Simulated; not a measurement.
# Cs on Ni(111): change of the work function, part 3 of 4

Aim: the work function of Ni(111) at several coverages of Cs (fcc site), and the dipole that each adsorbate carries.

Plane-wave DFT, PBE, built-in PAW.

So far, work function, upper face (eV): step 2 (the clean slab) 5.07.

**3. The covered slab, k-mesh 4×4×1, coverage 0.111 ML (continued)**

The steps of the relaxation:

```tsv
step	energy less that of the first step (eV)	largest force component (eV/Å)
1	0.0000	0.7381
2	-0.0892	0.6561
3	-0.2002	0.3913
4	-0.2410	0.0596
5	-0.2394	0.0805
6	-0.2424	0.0040
```

Relaxation step 5 was tried and not accepted.

The run keeps the 6 symmetry operations that it works with, so distortions that break them were not tested.

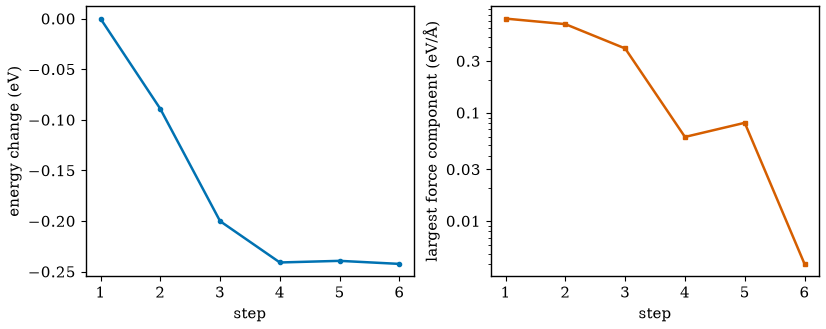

Energy and largest force along the relaxation.

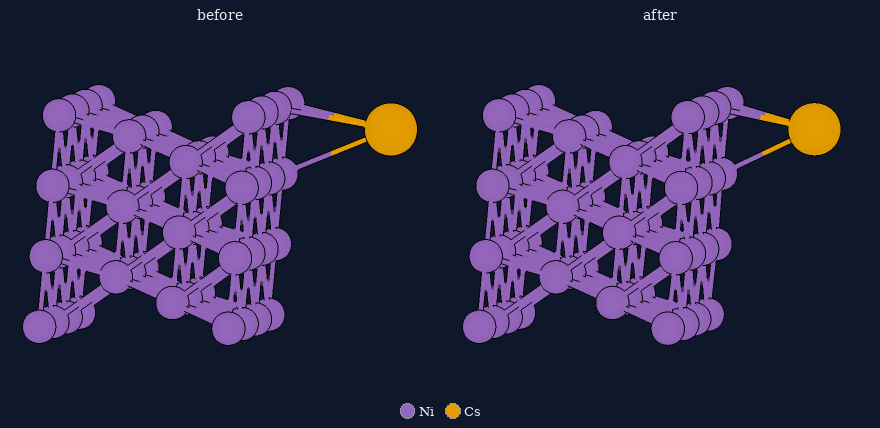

Before and after, at one scale.

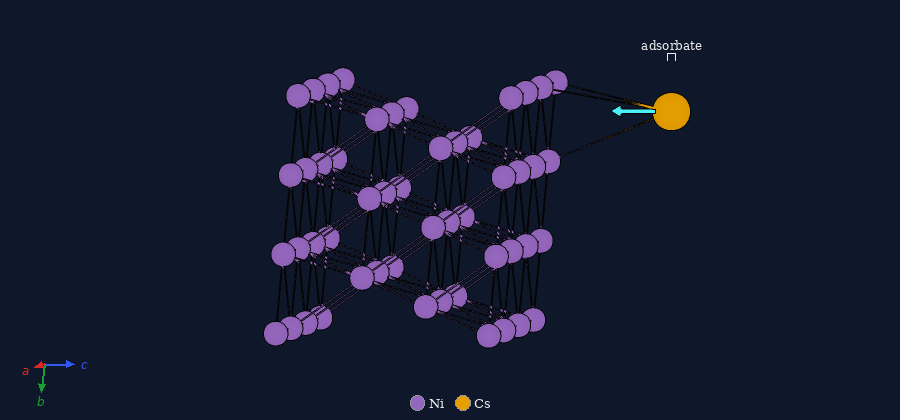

Displacements in the relaxation, exaggerated; the longest in the cell stands for 0.53 Å. Some periodic images of atoms are drawn too.

The atoms that moved most (Å):

```tsv
atom	dx	dy	dz	length
Cs37	0.000	0.000	-0.529	0.529
Ni36	0.000	0.000	0.022	0.022
Ni12	0.000	0.000	0.022	0.022
Ni28	0.000	0.000	0.022	0.022
Ni16	0.005	-0.003	-0.020	0.021
Ni4	-0.005	-0.003	-0.020	0.021
Ni8	0.000	0.006	-0.020	0.021
Ni32	0.002	-0.001	0.019	0.019
```

The relaxed structure:

```
Ni Cs
1.0
     7.46705    0.00000    0.00000
     3.73352    6.46665    0.00000
     0.00000    0.00000   27.57040
Ni Cs
36 1
Cartesian
  0.0000 0.0000 9.0000
  1.2445 0.7185 11.0323
  2.4920 1.4387 13.0515
  -0.0052 -0.0030 15.0433
  1.2445 2.1556 9.0000
  2.4890 2.8741 11.0323
  3.7330 3.5929 13.0677
  1.2445 2.1616 15.0433
  2.4890 4.3111 9.0000
  3.7335 5.0296 11.0323
  4.9780 5.7447 13.0515
  2.4886 4.3113 15.0846
  2.4890 0.0000 9.0000
  3.7335 0.7185 11.0323
  4.9780 1.4365 13.0677
  2.4942 -0.0030 15.0433
  3.7335 2.1556 9.0000
  4.9780 2.8741 11.0323
  6.2230 3.5929 13.0677
  3.7318 2.1545 15.0817
  4.9780 4.3111 9.0000
  6.2225 5.0296 11.0323
  7.4719 5.7453 13.0578
  4.9780 4.3131 15.0817
  4.9780 0.0000 9.0000
  6.2225 0.7185 11.0323
  7.4641 1.4387 13.0515
  4.9780 -0.0004 15.0846
  6.2225 2.1556 9.0000
  7.4670 2.8741 11.0323
  8.7116 3.5982 13.0578
  6.2243 2.1545 15.0817
  7.4670 4.3111 9.0000
  8.7116 5.0296 11.0323
  9.9512 5.7453 13.0578
  7.4674 4.3113 15.0846
  1.2445 0.7185 18.0416
```

This step gave:

- energy at zero smearing: -215890.6068 eV
- total moment: 23.34 μB
- work function, upper face: 1.634 eV
- work function, lower face: 5.080 eV
- dipole along the normal: 0.9197 e·Å
- step between the vacuum levels: -3.446 eV

Running mean over 2.032 Å of the planar mean; the ramp of the sawtooth is left out. Table of electron's electrostatic potential energy less the Fermi level by z:

```tsv
z (Å)	electron's electrostatic potential energy less the Fermi level (eV)
4	5.08
6	5.03
8	-3.19
10	-10.3
12	-10.5
14	-10.6
16	-4.45
18	0.457
20	1.45
22	1.63
24	1.63
```

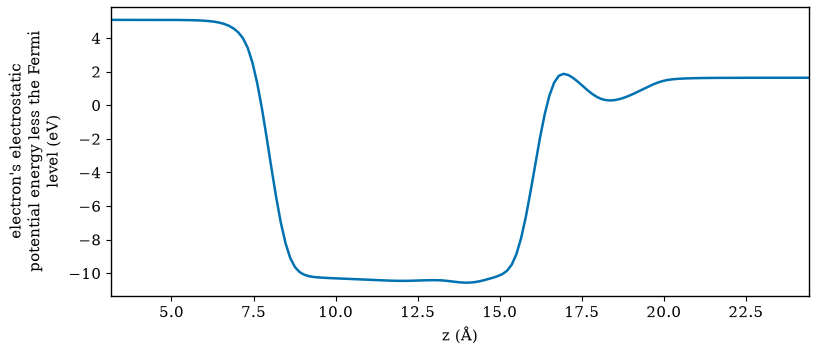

Electron's electrostatic potential energy less the Fermi level, plotted against z.

Site moment by element, in μB:

```tsv
element	atoms	mean	spread (r.m.s.)	least	largest
Ni	36	0.692	0.030	0.606	0.718
Cs	1	-0.009	0.000	-0.009	-0.009
```

The atoms farthest from the mean of their element:

```tsv
atom	x, y, z (Å)	site moment (μB)
Ni8	1.24, 2.16, 15.04	0.606
Ni16	2.49, 0.00, 15.04	0.606
Ni4	-0.01, 0.00, 15.04	0.606
Ni20	3.73, 2.15, 15.08	0.666
Ni32	6.22, 2.15, 15.08	0.666
Ni24	4.98, 4.31, 15.08	0.666
Ni34	8.71, 5.03, 11.03	0.718
Ni2	1.24, 0.72, 11.03	0.715
```

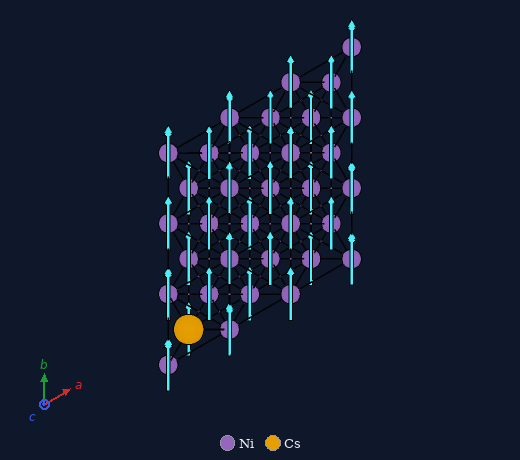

Site moment as arrows, the longest 0.718 μB. Up and down stand for the sign. Arrows give size and sign along the axis of quantisation, drawn up and down the page. Some periodic images of atoms are drawn too.

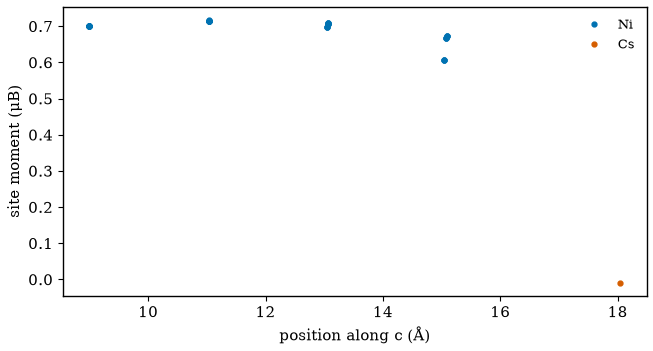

Site moment along the cell.

The relaxation took 6 steps and lowered the energy by 0.24 eV; the largest force on the free atoms ends at 0.0040 eV/Å.

The covered face has 1.63 eV, -3.44 eV against the clean one; the bare back face has moved by -0.00 eV, a measure of how thin the slab is.

**4. The covered slab, k-mesh 6×6×1, coverage 0.25 ML**

System of this step: Cs/Ni(111). The cell holds 17 atoms: 16 Ni and 1 Cs. Its edges and angles: a = 4.978 Å, b = 4.978 Å, c = 27.570 Å, α = 90.0°, β = 90.0°, γ = 60.0°. Vacuum lies along c.

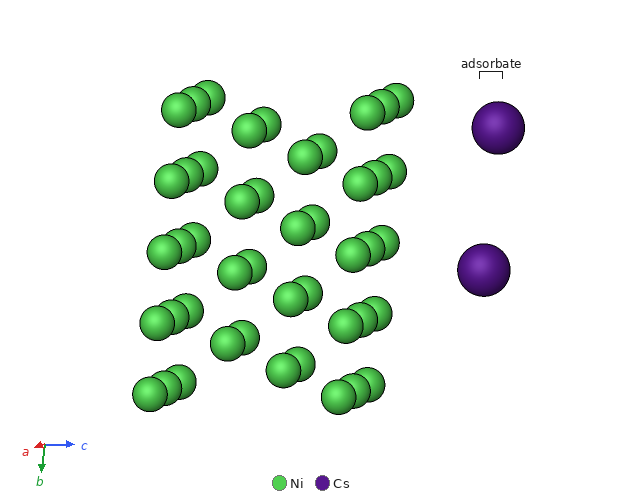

The cell of this step (nickel green, caesium purple). 1×2×1 cells are drawn. Some periodic images of atoms are drawn too.

Another coverage, to see how the dipoles act on each other as their distance changes.

The input, input.yaml:

```yaml
crystal:
  lattice:
    - [4.9780317395, 0.0, 0.0]
    - [2.4890158698, 4.3111019473, 0.0]
    - [0.0, 0.0, 27.5703962742]
  atoms:
    - { symbol: Ni, position: [0.0, 0.0, 0.3264370925], spin: 0.7 }
    - { symbol: Ni, position: [0.1666666667, 0.1666666667, 0.4001492338], spin: 0.72 }
    - { symbol: Ni, position: [0.3333333333, 0.3333333333, 0.4736162347], spin: 0.72 }
    - { symbol: Ni, position: [0.0, 0.0, 0.5463456558], spin: 0.7 }
    - { symbol: Ni, position: [0.0, 0.5, 0.3264370925], spin: 0.7 }
    - { symbol: Ni, position: [0.1666666667, 0.6666666667, 0.4001492338], spin: 0.72 }
    - { symbol: Ni, position: [0.3333333333, 0.8333333333, 0.4736162347], spin: 0.72 }
    - { symbol: Ni, position: [0.0, 0.5, 0.5463456558], spin: 0.7 }
    - { symbol: Ni, position: [0.5, 0.0, 0.3264370925], spin: 0.7 }
    - { symbol: Ni, position: [0.6666666667, 0.1666666667, 0.4001492338], spin: 0.72 }
    - { symbol: Ni, position: [0.8333333333, 0.3333333333, 0.4736162347], spin: 0.72 }
    - { symbol: Ni, position: [0.5, 0.0, 0.5463456558], spin: 0.7 }
    - { symbol: Ni, position: [0.5, 0.5, 0.3264370925], spin: 0.7 }
    - { symbol: Ni, position: [0.6666666667, 0.6666666667, 0.4001492338], spin: 0.72 }
    - { symbol: Ni, position: [0.8333333333, 0.8333333333, 0.4736162347], spin: 0.72 }
    - { symbol: Ni, position: [0.5, 0.5, 0.5463456558], spin: 0.7 }
    - { symbol: Cs, position: [0.1666666667, 0.1666666667, 0.6735629075] }
magnetization:
  spin_polarized: true
kpoints:
  mp_grid: { grid: [6, 6, 1] }
hamiltonian:
  xc: pbe
scf:
  occupations: { method: fermi_dirac, width: 0.1 }
  convergence: { dr2_threshold: 1.0e-08 }
efield:
  axis: 3
  dipole_correction: true
  ramp_position: 0.97
  ramp_width: 0.06
relax:
  f_tol: 0.02
  max_steps: 60
  constraints: [{ sites: [0, 1, 4, 5, 8, 9, 12, 13] }]
output:
  dos: { projected: true, e_range: [-8, 4] }
  write_potential: true
  write_density: true
  volumetric_format: npy
  elf: true
```

Started as:

```bash
$ dft run input.yaml --threads 4 --pin off --max-ram 16384MiB --backend cpu --events-out ev --progress --plain --runs-dir out
```

Numbers of over 12 decimals in the logs are rounded to 6 here.

Output:

```text
[...]
Crystal: 17 atoms, lattice volume = 591.683 Å³
Basis set: ecut = 420 eV, 11523 PW (Γ), exchange–correlation on 72×72×384 points (8 copies of the dense FFT grid, shifted against one another)
Bands: 186, of which v1, the nominal top of the filled ones, is band 149 counted from 1 (148 counted from 0)
Symmetry: 6 space group operations
k-points: 7 of 36 (time reversal used)
[...]
Starting moments: Σ|m| = 11.36 μB on 16 of 17 sites
[...]
SCF iter   1: F=—  HF=-99088.938074 eV  |F-HF|=—  |Δ(HF+E_count)|=         —  Δρ=2.41e-2 (↑1.05e-2 ↓2.41e-2)  dr2=2.28e1  dr2_m=8.62e-1  M=11.810 μB ∫|m|=12.410 μB  β_m=1.00  ethr=3.10e-3  p=0.000 e·Å  D=2.74e-6 V/Å  ΔV_dip=-0.00 eV  dr2_dipole=3.51e0  V_vac-E_F(+/−)=7.15/7.15 eV  ⟨swp⟩=9.7  Hψ=13006  notcnv=0  defer=184
[...]
SCF iter  24: F=-99102.523075 eV  HF=-99102.523075 eV  |F-HF|=8.88e-10  |Δ(HF+E_count)|=   3.03e-9  Δρ=4.55e-7 (↑1.75e-7 ↓4.55e-7)  dr2=1.71e-9  dr2_m=2.20e-10  M=10.217 μB ∫|m|=11.902 μB  ethr=2.73e-12  p=0.342 e·Å  D=1.05e-1 V/Å  ΔV_dip=-2.88 eV  dr2_dipole=1.21e-12  V_vac-E_F(+/−)=2.19/5.07 eV  ⟨swp⟩=15.2  Hψ=20804  notcnv=0
SCF 1 converged in 24 iterations: F = -99102.523075 eV  dr2 = 1.71e-9
[...]
relax step   1: F+E_penalty+E_count = -99102.52307473 eV  Δ(F+E_penalty+E_count) = +0.000e0 eV  max|allowed force component| = 5.312e-1 eV/Å  Δτ_max = 0.0000 Å  (24 SCF iters, accepted)
[...]
SCF iter  14: F=-99102.569392 eV  HF=-99102.569392 eV  |F-HF|=3.36e-9  |Δ(HF+E_count)|=   2.47e-9  Δρ=3.48e-7 (↑1.72e-7 ↓3.48e-7)  dr2=3.37e-9  dr2_m=1.59e-10  M=10.180 μB ∫|m|=11.875 μB  ethr=1.00e-12  p=0.347 e·Å  D=1.06e-1 V/Å  ΔV_dip=-2.92 eV  dr2_dipole=3.02e-10  V_vac-E_F(+/−)=2.15/5.07 eV  ⟨swp⟩=10.4  Hψ=17407  notcnv=0
SCF 2 converged in 14 iterations: F = -99102.569392 eV  dr2 = 3.37e-9
[...]
relax step   2: F+E_penalty+E_count = -99102.56939206 eV  Δ(F+E_penalty+E_count) = -4.632e-2 eV  max|allowed force component| = 5.007e-1 eV/Å  Δτ_max = 0.0859 Å  (14 SCF iters, accepted)
SCF iter   1: F=—  HF=-99102.674622 eV  |F-HF|=—  |Δ(HF+E_count)|=         —  Δρ=2.51e-3 (↑1.24e-3 ↓2.51e-3)  dr2=1.58e-1  dr2_m=1.35e-2  M=10.089 μB ∫|m|=11.791 μB  β_m=1.00  ethr=1.10e-4  p=0.347 e·Å  D=1.06e-1 V/Å  ΔV_dip=-2.92 eV  dr2_dipole=1.24e-2  V_vac-E_F(+/−)=2.16/5.09 eV  ⟨swp⟩=6.9  Hψ=7500  notcnv=0  defer=193
[...]
SCF iter  15: F=-99102.664673 eV  HF=-99102.664673 eV  |F-HF|=2.18e-10  |Δ(HF+E_count)|=   1.09e-9  Δρ=1.69e-7 (↑9.33e-8 ↓1.69e-7)  dr2=6.74e-10  dr2_m=5.02e-11  M=10.096 μB ∫|m|=11.796 μB  ethr=1.29e-12  p=0.363 e·Å  D=1.11e-1 V/Å  ΔV_dip=-3.06 eV  dr2_dipole=2.21e-10  V_vac-E_F(+/−)=2.01/5.07 eV  ⟨swp⟩=10.8  Hψ=16371  notcnv=0
SCF 3 converged in 15 iterations: F = -99102.664673 eV  dr2 = 6.74e-10
relax step   3: F+E_penalty+E_count = -99102.66467254 eV  Δ(F+E_penalty+E_count) = -9.528e-2 eV  max|allowed force component| = 3.543e-1 eV/Å  Δτ_max = 0.1973 Å  (15 SCF iters, accepted)
[...]
relax step   4: F+E_penalty+E_count = -99102.71266099 eV  Δ(F+E_penalty+E_count) = -4.799e-2 eV  max|allowed force component| = 1.001e-1 eV/Å  Δτ_max = 0.1980 Å  (14 SCF iters, accepted)
[...]
relax step   5: F+E_penalty+E_count = -99102.71694047 eV  Δ(F+E_penalty+E_count) = -4.279e-3 eV  max|allowed force component| = 2.782e-2 eV/Å  Δτ_max = 0.0585 Å  (14 SCF iters, accepted)
SCF iter   1: F=—  HF=-99102.717172 eV  |F-HF|=—  |Δ(HF+E_count)|=         —  Δρ=1.11e-4 (↑7.82e-5 ↓1.11e-4)  dr2=3.68e-4  dr2_m=2.71e-5  M=9.997 μB ∫|m|=11.677 μB  β_m=1.00  ethr=1.36e-6  p=0.387 e·Å  D=1.18e-1 V/Å  ΔV_dip=-3.27 eV  dr2_dipole=3.51e-5  V_vac-E_F(+/−)=1.81/5.07 eV  ⟨swp⟩=2.5  Hψ=4696  notcnv=0  defer=194
[...]
SCF iter  11: F=-99102.717165 eV  HF=-99102.717165 eV  |F-HF|=1.31e-9  |Δ(HF+E_count)|=  9.60e-10  Δρ=3.33e-7 (↑1.16e-7 ↓3.33e-7)  dr2=1.38e-9  dr2_m=1.80e-10  M=9.996 μB ∫|m|=11.675 μB  ethr=1.15e-12  p=0.389 e·Å  D=1.19e-1 V/Å  ΔV_dip=-3.28 eV  dr2_dipole=4.67e-10  V_vac-E_F(+/−)=1.80/5.07 eV  ⟨swp⟩=9.1  Hψ=17087  notcnv=0
SCF 6 converged in 11 iterations: F = -99102.717165 eV  dr2 = 1.38e-9
relax step   6: F+E_penalty+E_count = -99102.71716500 eV  Δ(F+E_penalty+E_count) = -2.245e-4 eV  max|allowed force component| = 3.628e-3 eV/Å  Δτ_max = 0.0118 Å  (11 SCF iters, accepted)
[...]
SCF converged after 11 iterations
Magnetization: 9.9960 μB (153.4980 up, 143.5020 down)
Absolute magnetization: 11.6873 μB (∫|ρ↑−ρ↓|, with the PAW one-centre terms)
[...]
Per-site moments (μB) at R_I (Å): [(0.699753, 1.026719), (0.713019, 1.026719), (0.688329, 1.016601), (0.571862, 1.016601), (0.699753, 1.026719), (0.712386, 1.019628), (0.688329, 1.016601), (0.571862, 1.016601), (0.699753, 1.026719), (0.712386, 1.019628), (0.688329, 1.016601), (0.571862, 1.016601), (0.695621, 1.026719), (0.712386, 1.019628), (0.692379, 1.019628), (0.605583, 1.026932), (-0.010704, 1.358063)]
Free energy (F): -99102.717165 eV
[...]
Internal energy: -99101.764429 eV  (E = F + TS)
E sigma→0 (E₀):  -99102.240797 eV
Entropy (-TS):   -0.952736 eV (-56.043 meV/atom)
Fermi energy:    3.894501 eV
Dipole field:    D = 0.118862 V/Å  (p = 0.388661 e·Å, saw-weighted, corrected)
Work function:   Φ+ = 1.7959 eV   Φ− = 5.0731 eV
[...]
--- Forces (eV/Å), atoms counted from 1 ---
  atom   1  Ni     0.00095960     0.00055402     0.15218564
  atom   2  Ni    -0.00000000    -0.00000000    -0.11535893
  atom   3  Ni     0.00000866     0.00000500    -0.00059400
  atom   4  Ni    -0.00044059    -0.00025438     0.00246536
  atom   5  Ni    -0.00000000    -0.00110805     0.15218564
  atom   6  Ni     0.01708081    -0.00986161    -0.16629499
  atom   7  Ni    -0.00000000    -0.00001000    -0.00059400
  atom   8  Ni     0.00000000     0.00050875     0.00246536
  atom   9  Ni    -0.00095960     0.00055402     0.15218564
  atom  10  Ni     0.00000000     0.01972322    -0.16629499
  atom  11  Ni    -0.00000866     0.00000500    -0.00059400
  atom  12  Ni     0.00044059    -0.00025438     0.00246536
  atom  13  Ni     0.00000000    -0.00000000     0.15891112
  atom  14  Ni    -0.01708081    -0.00986161    -0.16629499
  atom  15  Ni    -0.00000000     0.00000000    -0.00005673
  atom  16  Ni    -0.00000000     0.00000000    -0.00362792
  atom  17  Cs    -0.00000000     0.00000000    -0.00319036
  max |Σ_I F_I| component: 3.68e-5 eV/Å
--- Band table (eV; the first three rows and the last of 14) ---
  k-point 0 ↑: bands = [... 145 lower, 3.3536, 3.4935, 3.4944, 3.4944, 3.5606, 3.5606, 3.5653, 3.6709, ... 33 higher]
  k-point 1 ↑: bands = [... 145 lower, 3.3352, 3.3372, 3.3851, 3.4009, 3.4079, 3.4550, 3.4873, 3.5541, ... 33 higher]
  k-point 2 ↑: bands = [... 145 lower, 3.1704, 3.2269, 3.2850, 3.2863, 3.3069, 3.3311, 3.3688, 3.3750, ... 33 higher]
  k-point 6 ↓: bands = [... 145 lower, 3.8867, 3.8950, 3.8953, 3.9376, 3.9667, 3.9737, 3.9947, 3.9973, ... 33 higher]
--- Relaxed structure (6 steps of the walk, 6 accepted, 0 SCFs on fresh bases) ---
  F+E_penalty+E_count = -99102.71716500 eV   max|allowed force component| = 3.628e-3 eV/Å
  atoms:
    - { symbol: Ni, position: [-1.795949010449182e-17, -1.7959490104491818e-17, 0.3264370925] }
    - { symbol: Ni, position: [0.166667, 0.166667, 0.400149] }
    - { symbol: Ni, position: [0.333687, 0.333687, 0.473842] }
    - { symbol: Ni, position: [-0.00111683, -0.00111683, 0.546296] }
    - { symbol: Ni, position: [0.0, 0.500000, 0.3264370925] }
    - { symbol: Ni, position: [0.166667, 0.666667, 0.400149] }
    - { symbol: Ni, position: [0.333687, 0.832627, 0.473842] }
    - { symbol: Ni, position: [-0.00111683, 0.502234, 0.546296] }
    - { symbol: Ni, position: [0.500000, -1.7959490104087922e-17, 0.3264370925] }
    - { symbol: Ni, position: [0.666667, 0.166667, 0.400149] }
    - { symbol: Ni, position: [0.832627, 0.333687, 0.473842] }
    - { symbol: Ni, position: [0.502234, -0.00111683, 0.546296] }
    - { symbol: Ni, position: [0.500000, 0.500000, 0.3264370925] }
    - { symbol: Ni, position: [0.666667, 0.666667, 0.400149] }
    - { symbol: Ni, position: [0.833333, 0.833333, 0.473096] }
    - { symbol: Ni, position: [0.500000, 0.500000, 0.548101] }
    - { symbol: Cs, position: [0.166667, 0.166667, 0.653563] }
```

It took 8.9 min on 4 threads of Arm Neoverse V1, shared host; peak memory 3.2 GiB.

[end of part 3 of 4]

[Logs are printed without paths, hosts, clocks, repeated set-up lines and the standing remarks that a program may print on its own settings, such as how far it seeks lower states.]

[Hosts, paths, dates, database ids (printed as entryN), source tags and the programs' standing remarks are cut or masked in the printed files.]

[Maps of the electrostatic potential energy from the program leave out the sawtooth potential of an applied field or a dipole correction, so their vacuum need not be flat; planar profiles and work functions include it.]
